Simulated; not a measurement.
## Molecular dynamics of Si2NH8Cl (part 3 of 4)

Si2NH8Cl; UKS PBE0/STO-3G. It belongs to a series of runs on one base structure; here: dynamics from the start.

Geometry of the input (Å):
```
Si -1.1625  0.1571  0.3933
N  0.3308  -1.2489  0.9666
H  -1.4797  0.2351  1.8213
H  -1.9981  1.2887  -0.0947
Cl -2.1450  -1.3699  -0.5370
H  0.9669  -0.5769  0.0045
Si 0.8441  0.9848  -1.0288
H  0.1880  -2.2315  0.7636
H  0.8080  -1.1619  1.8571
H  0.7458  0.5895  -2.4352
H  2.2942  0.9060  -0.7320
H  0.6075  2.4278  -0.9787
```

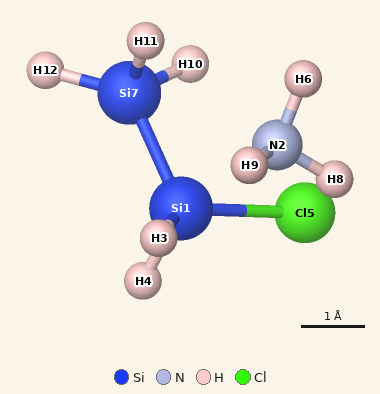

The geometry at step 61 of the log (ball-and-stick view, seen at a tilt; atoms are numbered from 1 in the order of the input).

### Trajectory as extended XYZ, continued
```
12
Properties=species:S:1:pos:R:3:forces:R:3 step=20 time_fs=10.0 energy=-29545.75772 temperature=1124.4
Si   -1.1004    0.2229    0.5066   -0.4490   1.0954  -3.6281
N     0.2901   -1.2466    1.0002    5.7835   0.7773  -3.9705
H    -1.2746    0.4118    1.9543    0.5601  -0.3797  -0.2928
H    -2.2598    1.0889    0.0700    1.2874  -0.0512   0.3955
Cl   -2.1350   -1.3890   -0.6255    0.6258  -0.0146   0.8494
H     1.3895   -1.1115    0.2497   -5.2691  -0.5360   3.6464
Si    0.7904    0.9622   -1.0786   -2.4446   2.5027   3.0545
H     0.1501   -2.2810    0.9124   -0.4130  -0.5702   0.5132
H     0.6627   -1.0198    1.9541    0.2425  -0.5405   0.5517
H     0.7081    0.4980   -2.4210   -0.1583  -0.1896  -0.5255
H     2.1795    0.8573   -0.6566   -0.1926  -0.4173   0.0808
H     0.5565    2.4689   -0.9820    0.4273  -1.6763  -0.6747
12
Properties=species:S:1:pos:R:3:forces:R:3 step=24 time_fs=12.0 energy=-29546.86610 temperature=1970.2
Si   -1.0871    0.2412    0.5176    0.0743   0.4646  -3.5629
N     0.2972   -1.2497    0.9987    4.3921  -1.8331   0.3424
H    -1.1507    0.3898    1.9897    0.1858  -0.0928  -0.6733
H    -2.2340    1.0919    0.0865    0.8850   0.1021   0.5371
Cl   -2.1321   -1.3942   -0.6417    0.7996   0.3398   1.0648
H     1.3000   -1.2198    0.4547   -2.9658   0.1159   0.9333
Si    0.7699    0.9627   -1.0784   -1.7187   1.0221   2.1780
H     0.1006   -2.3364    0.9516    0.0077   1.8997   0.6969
H     0.6926   -0.9929    1.9982   -1.1167  -1.1566  -1.3448
H     0.6787    0.4735   -2.4512   -0.0737   0.0374   0.4497
H     2.1657    0.7848   -0.6124   -0.8255  -0.1660  -0.1975
H     0.5591    2.4267   -1.0565    0.3560  -0.7330  -0.4238
12
Properties=species:S:1:pos:R:3:forces:R:3 step=28 time_fs=14.0 energy=-29546.12283 temperature=1415.9
Si   -1.0737    0.2600    0.5237    1.2223  -0.5112  -3.4052
N     0.3131   -1.2573    0.9992   -9.0225  -1.9779   7.2757
H    -1.0199    0.3643    2.0001   -0.2493   0.2328  -0.7689
H    -2.1762    1.0999    0.1227   -0.1144   0.6028   0.3884
Cl   -2.1283   -1.3991   -0.6567    0.9295   0.7282   1.2772
H     1.1423   -1.3263    0.6753   11.1992  -0.3928  -6.4245
Si    0.7470    0.9645   -1.0753   -1.3741  -1.2914   1.5168
H     0.0495   -2.3259    1.0161   -0.1591   2.0717   0.4591
H     0.6819   -1.0073    1.9982   -1.7138  -0.7899  -0.8428
H     0.6464    0.4500   -2.4654   -0.0195   0.1298   1.0580
H     2.1221    0.7060   -0.5753   -0.8886   0.0790  -0.3085
H     0.5751    2.3596   -1.1473    0.1903   1.1191  -0.2254
12
Properties=species:S:1:pos:R:3:forces:R:3 step=32 time_fs=16.0 energy=-29547.09323 temperature=2138.2
Si   -1.0586    0.2781    0.5251    2.0367  -1.2055  -3.5485
N     0.3124   -1.2702    1.0152    1.5479  -0.8930   0.2532
H    -0.8983    0.3476    1.9824   -0.5857   0.4975  -0.4408
H    -2.1225    1.1306    0.1736   -0.9809   0.9718   0.2239
Cl   -2.1235   -1.4032   -0.6703    1.0002   1.0946   1.4626
H     1.2946   -1.4433    0.7057    0.3512   0.2109  -1.7521
Si    0.7222    0.9647   -1.0700   -1.6769  -2.0612   1.3738
H    -0.0097   -2.2471    1.0980   -0.9296  -1.0096   0.0620
H     0.6111   -1.0492    1.9731   -0.5925   0.3970   1.7681
H     0.6131    0.4306   -2.4415   -0.0404  -0.0659   0.8932
H     2.0465    0.6299   -0.5494   -0.3189   0.2053  -0.2040
H     0.5989    2.3319   -1.2471    0.1890   1.8581  -0.0916
12
Properties=species:S:1:pos:R:3:forces:R:3 step=36 time_fs=18.0 energy=-29546.45961 temperature=1666.5
Si   -1.0408    0.2947    0.5216    1.6029  -1.0617  -3.9430
N     0.3129   -1.2855    1.0335    6.3135  -1.0376  -2.5622
H    -0.7985    0.3495    1.9485   -0.7233   0.6534   0.1100
H    -2.1029    1.1959    0.2339   -0.7848   0.5114   0.2808
Cl   -2.1177   -1.4060   -0.6824    1.0310   1.3971   1.5931
H     1.5021   -1.5547    0.6547   -5.6280   1.0820   1.2731
Si    0.6950    0.9624   -1.0627   -2.1602  -0.2065   1.3367
H    -0.1028   -2.2018    1.1817   -0.9440  -2.3150  -0.5287
H     0.5179   -1.0778    2.0086    0.6312   0.9314   1.9868
H     0.5780    0.4080   -2.3855   -0.1476  -0.4831   0.0718
H     1.9595    0.5611   -0.5308    0.5149   0.1733   0.0394
H     0.6303    2.3678   -1.3494    0.2946   0.3553   0.3422
12
Properties=species:S:1:pos:R:3:forces:R:3 step=41 time_fs=20.5 energy=-29546.44938 temperature=1658.0
Si   -1.0158    0.3136    0.5096   -0.0391  -0.1090  -3.7761
N     0.3354   -1.3101    1.0493    2.8498  -3.3334   1.6804
H    -0.7119    0.3866    1.9128   -0.6579   0.6214   0.4283
H    -2.1140    1.2984    0.3244    0.2948  -0.7183   0.2476
Cl   -2.1088   -1.4075   -0.6950    1.0621   1.6624   1.6916
H     1.4769   -1.6384    0.6550   -5.0746   1.0030   1.8821
Si    0.6570    0.9594   -1.0512   -1.6446   1.8702   0.9975
H    -0.2518   -2.2381    1.2529    1.5252   1.1605  -1.4597
H     0.4324   -1.0726    2.1288    0.9642  -0.0599  -2.0530
H     0.5255    0.3524   -2.3149   -0.2831  -0.8058  -0.7235
H     1.8786    0.4844   -0.5053    0.8349   0.2018   0.1218
H     0.6843    2.4243   -1.4559    0.1683  -1.4929   0.9629
12
Properties=species:S:1:pos:R:3:forces:R:3 step=45 time_fs=22.5 energy=-29546.91860 temperature=2006.1
Si   -0.9957    0.3284    0.4942   -1.0050   0.2836  -2.6011
N     0.3622   -1.3389    1.0661   -5.7647  -1.3515   4.8704
H    -0.6710    0.4428    1.9006   -0.5054   0.3921   0.1484
H    -2.1148    1.3543    0.4068    0.7214  -1.2787  -0.0871
Cl   -2.1004   -1.4066   -0.7030    1.0884   1.7914   1.7380
H     1.2521   -1.6663    0.7285    2.3142  -1.1155  -0.5130
Si    0.6241    0.9595   -1.0405   -0.3365   1.3887   0.1567
H    -0.3171   -2.2340    1.2516    2.2403   1.9685  -1.5158
H     0.4049   -1.0663    2.1558    1.2622  -0.4713  -2.8896
H     0.4721    0.2758   -2.2846   -0.2457  -0.4214  -0.2579
H     1.8473    0.4323   -0.4806    0.2868   0.4599  -0.1238
H     0.7350    2.4135   -1.5025   -0.0559  -1.6459   1.0748
12
Properties=species:S:1:pos:R:3:forces:R:3 step=49 time_fs=24.5 energy=-29546.75470 temperature=1887.8
Si   -0.9769    0.3436    0.4753   -1.5188   0.2035  -1.0689
N     0.3724   -1.3702    1.0960  -10.0625   2.9368   3.3554
H    -0.6492    0.5132    1.8936   -0.2482  -0.0397  -0.2711
H    -2.0900    1.3634    0.4855    0.4698  -1.1813  -0.5370
Cl   -2.0908   -1.4039   -0.7092    1.1314   1.8657   1.7804
H     1.1350   -1.7493    0.7714    8.6461  -3.6766  -3.2390
Si    0.5907    0.9613   -1.0295    0.9270  -0.6064  -0.7115
H    -0.3055   -2.1627    1.1953   -0.0327  -0.1218  -0.5850
H     0.4247   -1.0751    2.0840    1.2870   0.1640   0.3661
H     0.4097    0.1842   -2.2630   -0.1002   0.3114   0.5645
H     1.8268    0.3977   -0.4606   -0.3029   0.7099  -0.3686
H     0.7838    2.3434   -1.5093   -0.1959  -0.5656   0.7146
12
Properties=species:S:1:pos:R:3:forces:R:3 step=53 time_fs=26.5 energy=-29546.71204 temperature=1859.7
Si   -0.9601    0.3589    0.4550   -1.5053  -0.5159   0.3045
N     0.3604   -1.3957    1.1322    4.4648  -0.1797  -6.7475
H    -0.6366    0.5823    1.8771    0.0818  -0.4428  -0.4282
H    -2.0493    1.3290    0.5439   -0.4197  -0.4840  -0.9042
Cl   -2.0799   -1.3990   -0.7134    1.1664   1.8625   1.7904
H     1.2789   -1.9357    0.7217   -2.6395   2.2567   1.5441
Si    0.5585    0.9623   -1.0194    1.5423  -2.8203  -1.0315
H    -0.3018   -2.1035    1.1169   -3.4161  -3.4327   0.4447
H     0.4941   -1.0754    2.0344    1.1835   0.9242   4.5884
H     0.3434    0.1038   -2.2215    0.0488   0.8310   0.8579
H     1.7963    0.3895   -0.4540   -0.4193   0.6845  -0.3783
H     0.8259    2.2543   -1.4900   -0.0877   1.3165  -0.0404
12
Properties=species:S:1:pos:R:3:forces:R:3 step=57 time_fs=28.5 energy=-29546.19138 temperature=1455.6
Si   -0.9453    0.3735    0.4350   -1.4065  -1.5184   1.3033
N     0.3569   -1.4214    1.1535    4.2454  -1.8395  -3.4279
H    -0.6210    0.6351    1.8452    0.3580  -0.6242  -0.2610
H    -2.0250    1.2766    0.5685   -1.4182   0.3363  -1.0335
Cl   -2.0678   -1.3922   -0.7156    1.1865   1.7593   1.7721
H     1.3536   -2.0533    0.7166   -4.4255   3.1702   2.1144
Si    0.5284    0.9597   -1.0108    1.8103  -2.9528  -1.3340
H    -0.4019   -2.1489    1.0555    0.0667  -0.0856   1.3373
H     0.6023   -1.0532    2.1242   -0.5068  -1.4324  -0.2977
H     0.2787    0.0536   -2.1495    0.1141   0.8204   0.3844
H     1.7514    0.4064   -0.4610    0.0382   0.3150  -0.1006
H     0.8646    2.2121   -1.4713   -0.0620   2.0517  -0.4567
12
Properties=species:S:1:pos:R:3:forces:R:3 step=61 time_fs=30.5 energy=-29546.14142 temperature=1417.2
Si   -0.9327    0.3861    0.4167   -2.3197  -1.9018   2.0809
N     0.3648   -1.4518    1.1650    1.0674  -1.7576  -0.1445
H    -0.5924    0.6647    1.8037    0.4235  -0.5738   0.0544
H    -2.0518    1.2347    0.5541   -1.3768   0.4291  -0.9676
Cl   -2.0544   -1.3834   -0.7159    1.2110   1.5935   1.7373
H     1.2675   -2.0546    0.7885   -2.6604   1.9436   1.0085
Si    0.5008    0.9533   -1.0041    2.5518  -0.2830  -2.0275
H    -0.5051   -2.2044    1.0434    2.7007   2.0644   1.7169
H     0.6933   -1.0796    2.2133   -1.8085  -2.2755  -2.9586
H     0.2180    0.0330   -2.0646    0.0617   0.2701  -0.6547
H     1.7089    0.4350   -0.4716    0.7237  -0.1634   0.2581
H     0.8989    2.2414   -1.4675   -0.5745   0.6545  -0.1033
12
Properties=species:S:1:pos:R:3:forces:R:3 step=65 time_fs=32.5 energy=-29546.02345 temperature=1325.6
Si   -0.9233    0.3962    0.4013   -4.2750  -1.6495   2.6532
N     0.3743   -1.4859    1.1764   -7.1994   3.4753   3.6213
H    -0.5484    0.6728    1.7643    0.2294  -0.3983   0.3329
H    -2.1274    1.2071    0.5031   -0.1434  -0.1127  -0.7288
Cl   -2.0397   -1.3730   -0.7144    1.2168   1.4488   1.6667
H     1.1029   -1.9978    0.8885    5.9907  -4.1150  -3.1527
Si    0.4768    0.9465   -1.0001    3.8099   2.1756  -2.6532
H    -0.5126   -2.1873    1.0947    2.5708   1.9025   1.3207
H     0.7181   -1.1877    2.1986   -1.9685  -1.2695  -2.1860
H     0.1597    0.0229   -2.0042    0.0178  -0.2577  -1.4889
H     1.6922    0.4583   -0.4732    0.8510  -0.3488   0.3139
H     0.9113    2.2957   -1.4676   -1.1001  -0.8507   0.3010
12
Properties=species:S:1:pos:R:3:forces:R:3 step=69 time_fs=34.5 energy=-29546.39898 temperature=1601.8
Si   -0.9198    0.4039    0.3896   -5.8380  -1.4963   2.9568
N     0.3677   -1.5120    1.1954   -1.0653   2.6854  -2.2749
H    -0.4960    0.6655    1.7370   -0.1080  -0.2321   0.4324
H    -2.2088    1.1761    0.4248    1.0546  -0.4397  -0.2978
Cl   -2.0237   -1.3609   -0.7110    1.1946   1.2784   1.5713
H     1.1224   -2.0684    0.8863    2.3840  -1.9024  -2.1413
Si    0.4580    0.9424   -0.9998    4.9390   2.3607  -3.3377
H    -0.4351   -2.1080    1.1951   -1.9056  -1.7039   0.4447
H     0.6746   -1.3403    2.1168    0.1021   0.8758   3.5821
H     0.1029    0.0055   -1.9974    0.2335   0.0201  -1.2782
H     1.7057    0.4694   -0.4640    0.2024  -0.1706  -0.0167
H     0.8829    2.3209   -1.4572   -1.1931  -1.2754   0.3592
12
Properties=species:S:1:pos:R:3:forces:R:3 step=73 time_fs=36.5 energy=-29546.04678 temperature=1344.5
Si   -0.9241    0.4096    0.3818   -6.0692  -1.6822   3.0513
N     0.3577   -1.5303    1.2090    5.9576   0.0970  -4.8957
H    -0.4480    0.6492    1.7254   -0.4988  -0.1115   0.2686
H    -2.2524    1.1298    0.3353    1.4088  -0.2416   0.1778
Cl   -2.0064   -1.3474   -0.7059    1.1154   1.0169   1.4589
H     1.2376   -2.2141    0.8050   -3.8262   2.4028   1.1077
Si    0.4459    0.9414   -1.0040    5.1510   0.7591  -3.8321
H    -0.4270   -2.0916    1.3136   -3.8558  -3.5869  -0.3090
H     0.6331   -1.4670    2.1551    1.3425   1.0215   3.7022
H     0.0556   -0.0097   -2.0376    0.6107   0.7654  -0.4120
H     1.7268    0.4741   -0.4556   -0.4867   0.0744  -0.3895
H     0.8102    2.3007   -1.4342   -0.8494  -0.5149   0.0719
12
Properties=species:S:1:pos:R:3:forces:R:3 step=77 time_fs=38.5 energy=-29546.06571 temperature=1358.4
Si   -0.9366    0.4130    0.3782   -4.9869  -2.0449   2.7895
N     0.3614   -1.5489    1.2114    1.3578  -3.7120   2.0687
H    -0.4187    0.6284    1.7239   -0.8144  -0.0719   0.0266
H    -2.2451    1.0756    0.2521    0.7705   0.4161   0.5174
Cl   -1.9878   -1.3329   -0.6993    0.9909   0.7014   1.3308
H     1.2242   -2.2800    0.7585   -3.7935   2.4234   1.8182
Si    0.4407    0.9414   -1.0134    4.3593  -1.2740  -3.6356
H    -0.5379   -2.1908    1.4173    1.9861   0.5392  -1.5508
H     0.6354   -1.5550    2.3148    0.2244   0.6193  -2.6568
H     0.0311    0.0033   -2.0943    0.8250   1.1465   0.2262
H     1.7310    0.4812   -0.4614   -0.6089   0.1824  -0.5352
H     0.7057    2.2637   -1.4090   -0.3102   1.0746  -0.3990
12
Properties=species:S:1:pos:R:3:forces:R:3 step=81 time_fs=40.5 energy=-29546.12032 temperature=1401.0
Si   -0.9559    0.4135    0.3785   -3.0078  -2.5292   2.2220
N     0.3690   -1.5767    1.2185   -3.1770  -2.9197   5.5985
H    -0.4202    0.6048    1.7240   -0.9618  -0.0214  -0.0438
H    -2.2105    1.0381    0.1879   -0.5261   1.2721   0.5915
Cl   -1.9682   -1.3176   -0.6911    0.8229   0.3619   1.1972
H     1.0744   -2.2595    0.7761   -0.4838  -0.0401   0.4536
Si    0.4415    0.9397   -1.0278    3.1235  -1.6239  -3.0602
H    -0.5882   -2.2787    1.4648    3.5633   2.1954  -1.9482
H     0.6495   -1.6183    2.3884   -0.0049   0.5975  -4.3601
H     0.0372    0.0581   -2.1442    0.7394   0.8848   0.2473
H     1.7140    0.4948   -0.4868   -0.0503   0.1213  -0.3989
H     0.5883    2.2648   -1.3980   -0.0374   1.7012  -0.4989
12
Properties=species:S:1:pos:R:3:forces:R:3 step=85 time_fs=42.5 energy=-29546.73392 temperature=1875.6
Si   -0.9794    0.4106    0.3817   -1.5963  -2.5398   1.2339
N     0.3677   -1.6113    1.2408   -6.6832   1.8371   6.1931
H    -0.4578    0.5805    1.7233   -0.8861   0.0302   0.1754
H    -2.1939    1.0478    0.1460   -1.1324   1.6299   0.5523
Cl   -1.9477   -1.3019   -0.6817    0.5974   0.0345   1.0812
H     0.9162   -2.2517    0.8009    4.5298  -4.3575  -3.0257
Si    0.4466    0.9362   -1.0464    1.7556   0.6071  -2.3540
H    -0.5116   -2.2877    1.4408    1.5462   1.8035  -1.2409
H     0.6654   -1.6586    2.3054    0.5482   0.5704  -2.1583
H     0.0709    0.1453   -2.1866    0.3945   0.1334  -0.3451
H     1.6962    0.5128   -0.5270    0.8225  -0.0138  -0.1053
H     0.4690    2.3242   -1.4041    0.1037   0.2648  -0.0067
12
Properties=species:S:1:pos:R:3:forces:R:3 step=89 time_fs=44.5 energy=-29546.92648 temperature=2022.5
Si   -1.0052    0.4043    0.3866   -1.6639  -1.5091  -0.1200
N     0.3513   -1.6428    1.2762    1.4198   1.4418  -6.4741
H    -0.5288    0.5571    1.7297   -0.6537   0.0107   0.5129
H    -2.2156    1.1166    0.1258   -0.2186   0.9749   0.6582
Cl   -1.9266   -1.2861   -0.6711    0.3007  -0.2739   0.9696
H     0.8962   -2.3695    0.7374    1.0984   0.9458  -0.0509
Si    0.4542    0.9335   -1.0682    0.6668   2.6904  -1.3271
H    -0.3940   -2.2417    1.3742   -5.4751  -2.6255   0.7954
H     0.7089   -1.6786    2.1614    2.9019   0.1358   5.5095
H     0.1197    0.2379   -2.2423    0.0536  -0.5289  -0.9363
H     1.7081    0.5308   -0.5718    1.1210   0.0220   0.0114
H     0.3545    2.3937   -1.4106    0.4489  -1.2839   0.4515
12
Properties=species:S:1:pos:R:3:forces:R:3 step=93 time_fs=46.5 energy=-29547.20568 temperature=2232.4
Si   -1.0334    0.3960    0.3913   -1.8338   0.0249  -0.9974
N     0.3371   -1.6706    1.2981    3.8182  -1.4746  -5.5354
H    -0.6250    0.5338    1.7547   -0.4464  -0.0923   0.5404
H    -2.2451    1.2215    0.1306    0.9257  -0.1000   0.7104
Cl   -1.9051   -1.2707   -0.6595   -0.1132  -0.6130   0.7711
H     0.9261   -2.4663    0.6651   -1.1408   3.3646   1.9956
Si    0.4627    0.9343   -1.0918    0.2954   2.7683  -0.6907
H    -0.4523   -2.2759    1.3326   -3.1037  -1.4991   1.5461
H     0.8455   -1.6935    2.1820    0.3720  -0.4504   1.7982
H     0.1715    0.3123   -2.3306   -0.0007  -0.5415  -0.5296
H     1.7596    0.5504   -0.6171    0.4296   0.2978  -0.1713
H     0.2571    2.4176   -1.4010    0.7976  -1.6847   0.5626
12
Properties=species:S:1:pos:R:3:forces:R:3 step=97 time_fs=48.5 energy=-29547.03146 temperature=2106.1
Si   -1.0639    0.3877    0.3948   -1.1798   1.3669  -0.8914
N     0.3325   -1.7020    1.3050    1.0977  -3.4286  -0.3148
H    -0.7385    0.5068    1.7989   -0.3102  -0.2633   0.0661
H    -2.2417    1.3236    0.1618    1.2901  -0.8350   0.5105
Cl   -1.8838   -1.2559   -0.6470   -0.6113  -1.0339   0.4551
H     0.9185   -2.4440    0.6623   -1.1362   2.1850   1.5561
Si    0.4717    0.9386   -1.1165    0.3703   1.3280  -0.5983
H    -0.6228   -2.3647    1.3477    3.0767   1.8795   1.3294
H     0.9968   -1.7247    2.2773   -3.0595  -0.6749  -2.7258
H     0.2236    0.3670   -2.4369    0.0659  -0.2134   0.5893
H     1.8270    0.5813   -0.6689   -0.5065   0.5457  -0.3449
H     0.1896    2.3807   -1.3707    0.9027  -0.8559   0.3688
```

The PBE0/STO-3G dynamics run behind this (12 atoms in its input) needed 7.8 min of wall time on one thread of Intel Xeon at 2.6 GHz (Ice Lake), with a peak memory of 0.17 GiB. Launch command: `dft run input.yaml --threads 1 --pin off --max-ram 2048MiB --backend cpu --events-out ev --progress --plain --runs-dir out`. The host was shared, and the program was a development build.
